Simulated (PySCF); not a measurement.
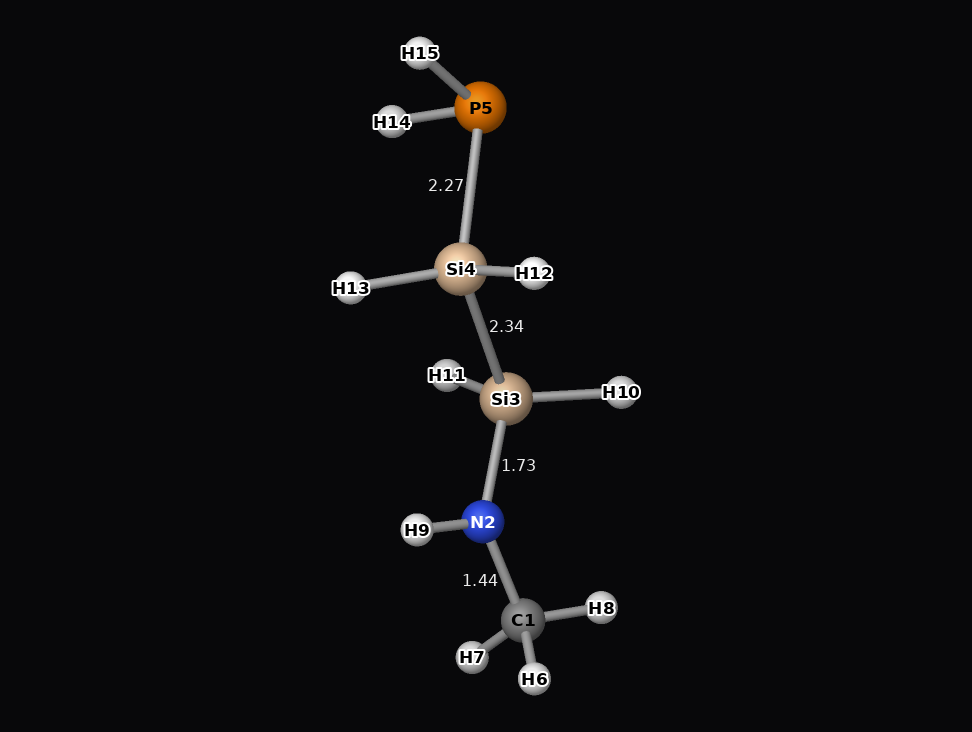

Bond lengths are marked in Å; every bond is drawn as one stick. Computed geometry: PBE0-D3(BJ)/def2-SVP optimisation. No frequency run is at hand to confirm it as a minimum.

**Which of the marked bonds are single, double, triple or aromatic?**

C1–N2 single; N2–Si3 single; Si3–Si4 single; Si4–P5 single.

**Write the SMILES.**

CN[SiH2][SiH2]P

Cost: the PBE0-D3(BJ)/def2-SVP geometry optimisation behind this (15 atoms in its input) needed 1.8 min (wall time) on one thread (processor not recorded).
